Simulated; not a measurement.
# Y on the Pt(111) surface

Y atoms on one face of a Pt(111) slab of four planes, one for every nine atoms of the outermost plane. The atoms were relaxed with PBE. Deeper planes are drawn paler.

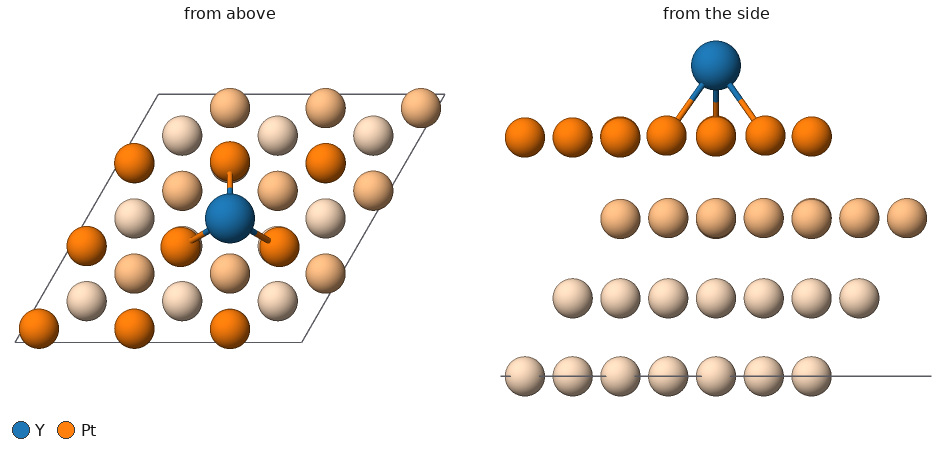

Each Y sits in a hollow between three atoms, 2.06 Å above the outermost plane of Pt, with Y–Pt distances of 2.62 Å. No atom of the second plane lies below it, which makes it the fcc hollow. Whether another site would be lower in energy isn't told by this run.

Cost of the run (relaxation of atoms, PBE, YPt36, 37 atoms, k-mesh 4×4×1, cutoff 420 eV): 18 min of wall time on 4 threads of Arm Neoverse V2, shared host.
